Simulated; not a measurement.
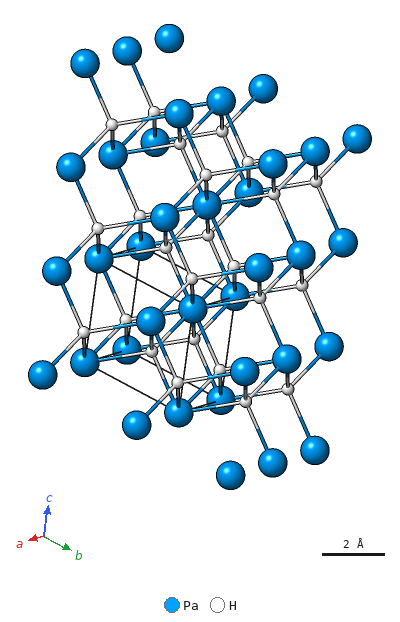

Fig. 1: The input geometry (ball-and-stick view of the cell of the calculation, repeated 2 × 2 × 3, seen slightly off an axis).

**Run report: PaH2, geometry relaxation (part 1 of 2)**

System: PaH2 (I4/mmm, 3 atoms in the cell).
Method: DFT PBEsol, scalar-relativistic, plane waves, PAW, spin-polarised.

The structure was built on a prototype by a generator; it need not be a known phase.

## The program's output
```
Pa: projections on atomic orbitals take those of the free atom [Xe 4f14 5d10] 5f2 6s2 6p6 6d1 7s2, of charge +0.00 (hamiltonian.pseudopotentials.projection_atoms); the dataset's partial waves leave at most 6.5e-5 of an orbital's norm unspanned inside its sphere
band count auto-derived: 17 (N_el = 15.0; filled up to band 8; 12 by the electrons, moments and atoms)
Engine: dft, aarch64-unknown-linux-gnu
Pseudopotentials: kind: paw
Pseudopotential: Pa, paw, valence charge 13, recommended cutoff 420 eV (normal), Pa.paw
Pseudopotential: H, paw, valence charge 1, recommended cutoff 420 eV (normal), H.paw
Functional definition: PBEsol
  exchange = pbesol_x
  correlation = pbesol_c
Crystal: 3 atoms, lattice volume = 32.273 Å³
Basis set: ecut = 420 eV, 627 PW (Γ), exchange–correlation on 48×48×48 points (8 copies of the dense FFT grid, shifted against one another)
Bands: 17, of which v1, the nominal top of the filled ones, is band 8 counted from 1 (7 counted from 0)
Symmetry: 16 space group operations
Space group: I4/mmm (ITA 139), of the structure as read, at distance tolerance 3.2e-5 Å
Magnetic group: BNS 139.531 (UNI 1191), of the structure as read, at distance tolerance 3.2e-5 Å
k-points: 163 of 1728
Non-local potential: Pa, projectors of the file, l = 0: 3, l = 1: 2, l = 2: 2, l = 3: 3
Non-local potential: H, projectors of the file, l = 0: 2, l = 1: 1
PAW form: soft (Blöchl's): semilocal exchange-correlation on the pseudo side does not see the compensation charge
PAW frozen core: Pa, regenerated for the run's functional, and the local potential with it (the file was generated under x = pbe(κ = 0.804, μ = 0.2195149727645171), c = pbe(β = 0.06672455060314922))
PAW one-centre angular grid: Pa, 590 points (default); XC on 64 Gauss nodes
PAW one-centre angular grid: H, 110 points (default); XC on 64 Gauss nodes
Initial density: read from a saved state, or passed on in memory by an earlier SCF of this step, an earlier step, the calling program or the single point that the run made first
Starting moments: Σ|m| = 0.05 μB on 1 of 3 sites; this step starts from the density that it was given
Initial wavefunctions: pseudopotential atomic-orbital guess
Functional: x = pbesol(κ = 0.804, μ = 0.12345679012345678), c = pbesol(β = 0.046)
iter 1 solved again at ethr=1.65e-6 eV; its pass at ethr=3.10e-3 eV (dr2=2.47e-4 eV) is discarded
SCF iter   1: F=—  HF=-13499.099794 eV  |F-HF|=—  |Δ(HF+E_count)|=         —  Δρ=7.87e-4 (↑7.87e-4 ↓7.87e-4)  dr2=2.61e-4  dr2_m=3.68e-11  M=-0.000 μB ∫|m|=0.000 μB  β_m=0.30  ethr=1.65e-6  ⟨swp⟩=2.1  Hψ=38480  notcnv=0
preconditioner: auto → Kerker (q_TF=auto, 2.401 Å⁻¹)  [metal: Δε(μ)=0.005 eV  Ē_g=12.649 eV  σ=0.050 eV  W_gap=0.05  n_scr=12 (ndim 8)  ℏωp=23.6 eV  f_vac=0.000  D(μ)=2.44/eV (n_scr^D=18)]
spin=Collinear: Kerker preconditioning applied to the charge; magnetization (m = ρ↑ − ρ↓) channel mixes plain (no charge-response kernel on spin).
SCF iter   2: F=—  HF=-13499.099756 eV  |F-HF|=—  |Δ(HF+E_count)|=   3.74e-5  Δρ=5.49e-4 (↑5.49e-4 ↓5.49e-4)  dr2=1.20e-4  dr2_m=2.68e-11  M=-0.000 μB ∫|m|=0.000 μB  β_m=0.61  ethr=1.65e-6  ⟨swp⟩=1.0  Hψ=5542  notcnv=0
SCF iter   3: F=—  HF=-13499.099742 eV  |F-HF|=—  |Δ(HF+E_count)|=   1.37e-5  Δρ=7.49e-5 (↑7.49e-5 ↓7.49e-5)  dr2=2.85e-6  dr2_m=6.94e-12  M=-0.000 μB ∫|m|=0.000 μB  β_m=0.73  ethr=8.03e-7  ⟨swp⟩=1.0  Hψ=5542  notcnv=0
SCF iter   4: F=—  HF=-13499.099742 eV  |F-HF|=—  |Δ(HF+E_count)|=   1.81e-7  Δρ=1.47e-5 (↑1.47e-5 ↓1.47e-5)  dr2=2.49e-7  dr2_m=2.48e-12  M=-0.000 μB ∫|m|=0.000 μB  β_m=0.82  ethr=1.90e-8  ⟨swp⟩=2.0  Hψ=7612  notcnv=0
SCF iter   5: F=-13499.099742 eV  HF=-13499.099742 eV  |F-HF|=3.89e-9  |Δ(HF+E_count)|=   7.51e-9  Δρ=5.04e-6 (↑5.00e-6 ↓5.04e-6)  dr2=2.64e-8  dr2_m=8.64e-13  M=-0.000 μB ∫|m|=0.000 μB  ethr=6.67e-10  ⟨swp⟩=5.0  Hψ=20328  notcnv=0
WARN: the starting moments were not kept: the SCF closed with an absolute magnetisation of 2.2e-6 μB, where they sum to 0.05 μB in size (1 site). That is at most 0.1 of that sum. Measured as dr2_m measures the in/out step, that magnetisation stands 1.4e-12 eV from none, at or under the dr2_threshold of 1.0e-7 eV: it is no larger than a step whose dr2_m would equal this threshold. The system may hold no moment; this SCF shows only that its start led to no more than that. This SCF took its magnetisation from a saved state (the deck's checkpoint.read, a session's seed or a resume), or from the single point or search that the run made first, and not from the starting moments. Where the run's atoms have moved since that state, how it is taken is a key of its own (checkpoint.density_extrapolation: follow_atoms, where typed, takes the whole of its magnetisation to them with its atoms, but for some exceptions; the density_extrapolation keyword of a session's seed is the same key). To be rid of a resumed run's state, run its deck in a fresh run directory. To be rid of the state of a single point that the run made first, give starting moments in the input or, where a deck that gives them still makes one, type scf.lower_state_search: off. To try another start, run it without that state.
SCF 1 converged in 5 iterations: F = -13499.099742 eV  dr2 = 2.64e-8
  greatest PAW one-centre occupation: 0.985 electrons in one spin orbital (limit 2), on the Pa atom at site 0 (counted from 0), in its partial waves of l = 0
relax step   1: F+E_penalty+E_count = -13499.09974220 eV  Δ(F+E_penalty+E_count) = +0.000e0 eV  max|allowed force component| = 6.574e-32 eV/Å  Δτ_max = 0.0000 Å  P = -0.651 GPa  Ω = 32.273 Å³  fix = [volume]  reactions: volume -0.651 GPa  (5 SCF iters, dr2 threshold 1.00e-7 eV, accepted)
Initial density: handed on by an earlier stage of this run
Initial wavefunctions: those handed on with the density
iter 1 solved again at ethr=1.26e-7 eV; its pass at ethr=3.10e-3 eV (dr2=1.89e-5 eV) is discarded
SCF iter   1: F=—  HF=-13499.099758 eV  |F-HF|=—  |Δ(HF+E_count)|=         —  Δρ=1.54e-4 (↑1.53e-4 ↓1.54e-4)  dr2=2.32e-5  dr2_m=1.87e-9  M=0.000 μB ∫|m|=0.000 μB  β_m=0.30  ethr=1.26e-7  ⟨swp⟩=2.1  Hψ=34522  notcnv=0
preconditioner: auto → Kerker (q_TF=auto, 2.401 Å⁻¹)  [metal: Δε(μ)=0.010 eV  Ē_g=12.652 eV  σ=0.050 eV  W_gap=0.12  n_scr=12 (ndim 8)  ℏωp=23.6 eV  f_vac=0.000  D(μ)=2.43/eV (n_scr^D=18)]
spin=Collinear: Kerker preconditioning applied to the charge; magnetization (m = ρ↑ − ρ↓) channel mixes plain (no charge-response kernel on spin).
SCF iter   2: F=—  HF=-13499.099755 eV  |F-HF|=—  |Δ(HF+E_count)|=   3.18e-6  Δρ=1.05e-4 (↑1.04e-4 ↓1.05e-4)  dr2=9.82e-6  dr2_m=1.08e-9  M=0.000 μB ∫|m|=0.000 μB  β_m=0.57  ethr=1.26e-7  ⟨swp⟩=1.0  Hψ=5548  notcnv=0
SCF iter   3: F=—  HF=-13499.099752 eV  |F-HF|=—  |Δ(HF+E_count)|=   2.31e-6  Δρ=2.41e-5 (↑2.39e-5 ↓2.41e-5)  dr2=4.47e-7  dr2_m=8.28e-11  M=0.000 μB ∫|m|=0.000 μB  β_m=0.71  ethr=6.55e-8  ⟨swp⟩=2.0  Hψ=6025  notcnv=0
SCF iter   4: F=-13499.099752 eV  HF=-13499.099752 eV  |F-HF|=1.10e-9  |Δ(HF+E_count)|=   6.72e-8  Δρ=3.56e-6 (↑3.56e-6 ↓3.56e-6)  dr2=6.10e-9  dr2_m=3.11e-12  M=0.000 μB ∫|m|=0.000 μB  ethr=5.26e-10  ⟨swp⟩=5.3  Hψ=22124  notcnv=0
the starting moments were not kept: the SCF closed with an absolute magnetisation of 3.4e-6 μB, where they sum to 0.05 μB in size (1 site). That is at most 0.1 of that sum. Measured as dr2_m measures the in/out step, that magnetisation stands 3.7e-12 eV from none, at or under the dr2_threshold of 7.9e-8 eV: it is no larger than a step whose dr2_m would equal this threshold.
SCF 2 converged in 4 iterations: F = -13499.099752 eV  dr2 = 6.10e-9
relax step   2: F+E_penalty+E_count = -13499.09975238 eV  Δ(F+E_penalty+E_count) = -1.018e-5 eV  max|allowed force component| = 1.807e-19 eV/Å  Δτ_max = 0.0000 Å  P = -0.855 GPa  Ω = 32.273 Å³  energy of the carried Pulay correction = -4.828e-6 eV  fix = [volume]  reactions: volume -0.855 GPa  (4 SCF iters, dr2 threshold 7.89e-8 eV, accepted)
iter 1 solved again at ethr=2.90e-8 eV; its pass at ethr=3.10e-3 eV (dr2=4.34e-6 eV) is discarded
SCF iter   1: F=—  HF=-13499.099785 eV  |F-HF|=—  |Δ(HF+E_count)|=         —  Δρ=7.04e-5 (↑6.99e-5 ↓7.04e-5)  dr2=4.76e-6  dr2_m=3.65e-10  M=-0.000 μB ∫|m|=0.000 μB  β_m=0.30  ethr=2.90e-8  ⟨swp⟩=2.3  Hψ=31978  notcnv=0
preconditioner: auto → Kerker (q_TF=auto, 2.401 Å⁻¹)  [metal: Δε(μ)=0.011 eV  Ē_g=12.654 eV  σ=0.050 eV  W_gap=0.12  n_scr=12 (ndim 8)  ℏωp=23.6 eV  f_vac=0.000  D(μ)=2.43/eV (n_scr^D=18)]
spin=Collinear: Kerker preconditioning applied to the charge; magnetization (m = ρ↑ − ρ↓) channel mixes plain (no charge-response kernel on spin).
SCF iter   2: F=—  HF=-13499.099784 eV  |F-HF|=—  |Δ(HF+E_count)|=   6.76e-7  Δρ=4.76e-5 (↑4.72e-5 ↓4.76e-5)  dr2=1.96e-6  dr2_m=2.11e-10  M=-0.000 μB ∫|m|=0.000 μB  β_m=0.56  ethr=2.90e-8  ⟨swp⟩=1.0  Hψ=5544  notcnv=0
SCF iter   3: F=—  HF=-13499.099783 eV  |F-HF|=—  |Δ(HF+E_count)|=   5.00e-7  Δρ=1.11e-5 (↑1.10e-5 ↓1.11e-5)  dr2=9.75e-8  dr2_m=1.66e-11  M=-0.000 μB ∫|m|=0.000 μB  β_m=0.69  ethr=1.31e-8  ⟨swp⟩=2.0  Hψ=6044  notcnv=0
SCF iter   4: F=-13499.099783 eV  HF=-13499.099783 eV  |F-HF|=1.27e-10  |Δ(HF+E_count)|=   2.16e-8  Δρ=1.71e-6 (↑1.71e-6 ↓1.71e-6)  dr2=1.35e-9  dr2_m=3.58e-13  M=-0.000 μB ∫|m|=0.000 μB  ethr=3.46e-10  ⟨swp⟩=4.7  Hψ=15644  notcnv=0
the starting moments were not kept: the SCF closed with an absolute magnetisation of 9.8e-7 μB, where they sum to 0.05 μB in size (1 site). That is at most 0.1 of that sum. Measured as dr2_m measures the in/out step, that magnetisation stands 3.4e-13 eV from none, at or under the dr2_threshold of 5.2e-8 eV: it is no larger than a step whose dr2_m would equal this threshold.
SCF 3 converged in 4 iterations: F = -13499.099783 eV  dr2 = 1.35e-9
relax step   3: F+E_penalty+E_count = -13499.09978345 eV  Δ(F+E_penalty+E_count) = -3.107e-5 eV  max|allowed force component| = 3.614e-20 eV/Å  Δτ_max = 0.0000 Å  P = -0.764 GPa  Ω = 32.273 Å³  energy of the carried Pulay correction = -2.665e-6 eV  fix = [volume]  reactions: volume -0.764 GPa  (4 SCF iters, dr2 threshold 5.20e-8 eV, accepted)
Initial wavefunctions: pseudopotential atomic-orbital guess (no wavefunctions were taken with the density)
iter 1 solved again at ethr=1.65e-8 eV; its pass at ethr=3.10e-3 eV (dr2=2.48e-6 eV) is discarded
SCF iter   1: F=—  HF=-13499.099783 eV  |F-HF|=—  |Δ(HF+E_count)|=         —  Δρ=2.91e-6 (↑2.91e-6 ↓2.91e-6)  dr2=2.35e-9  dr2_m=4.14e-13  M=-0.000 μB ∫|m|=0.000 μB  β_m=0.30  ethr=1.65e-8  ⟨swp⟩=3.8  Hψ=43799  notcnv=0
preconditioner: auto → Kerker (q_TF=auto, 2.401 Å⁻¹)  [metal: Δε(μ)=0.011 eV  Ē_g=12.654 eV  σ=0.050 eV  W_gap=0.12  n_scr=12 (ndim 8)  ℏωp=23.6 eV  f_vac=0.000  D(μ)=2.44/eV (n_scr^D=18)]
spin=Collinear: Kerker preconditioning applied to the charge; magnetization (m = ρ↑ − ρ↓) channel mixes plain (no charge-response kernel on spin).
SCF iter   2: F=—  HF=-13499.099782 eV  |F-HF|=—  |Δ(HF+E_count)|=   7.15e-7  Δρ=2.02e-6 (↑2.02e-6 ↓2.02e-6)  dr2=9.04e-10  dr2_m=2.37e-13  M=-0.000 μB ∫|m|=0.000 μB  β_m=0.51  ethr=1.56e-11  ⟨swp⟩=2.5  Hψ=8234  notcnv=0
SCF iter   3: F=—  HF=-13499.099782 eV  |F-HF|=—  |Δ(HF+E_count)|=   1.54e-9  Δρ=7.12e-7 (↑7.12e-7 ↓7.12e-7)  dr2=1.33e-10  dr2_m=8.51e-14  M=-0.000 μB ∫|m|=0.000 μB  β_m=0.61  ethr=6.03e-12  ⟨swp⟩=1.2  Hψ=5719  notcnv=0
SCF iter   4: F=-13499.099782 eV  HF=-13499.099782 eV  |F-HF|=5.46e-12  |Δ(HF+E_count)|=  2.04e-10  Δρ=7.94e-8 (↑7.94e-8 ↓7.37e-8)  dr2=3.74e-12  dr2_m=2.15e-14  M=-0.000 μB ∫|m|=0.000 μB  ethr=1.00e-12  ⟨swp⟩=4.2  Hψ=14411  notcnv=0
the starting moments were not kept: the SCF closed with an absolute magnetisation of 3.2e-7 μB, where they sum to 0.05 μB in size (1 site). That is at most 0.1 of that sum. Measured as dr2_m measures the in/out step, that magnetisation stands 3.1e-14 eV from none, at or under the dr2_threshold of 1.2e-10 eV: it is no larger than a step whose dr2_m would equal this threshold.
SCF 4 converged in 4 iterations: F = -13499.099782 eV  dr2 = 3.74e-12
relax step   4: F+E_penalty+E_count = -13499.09978195 eV  Δ(F+E_penalty+E_count) = +1.507e-6 eV  max|allowed force component| = 1.626e-19 eV/Å  Δτ_max = 0.0000 Å  P = -0.764 GPa  Ω = 32.273 Å³  fix = [volume]  reactions: volume -0.764 GPa  stress off target by 1.87e-3 GPa on what of the cell is left free  SCF on the basis re-selected at this cell (its energy is not comparable with the rows above)  (4 SCF iters)
```

Cost: a run of the PBEsol fixed-volume relaxation behind this (3 atoms in its input) took 14 s of wall time on 4 threads of Arm Neoverse N1, with a peak memory of 0.48 GiB. Launch command: `dft run input.yaml --threads 4 --pin off --max-ram 4096MiB --backend cpu --events-out ev --progress --plain --runs-dir out`. The host was shared, so the time is rough. The program was a development build.
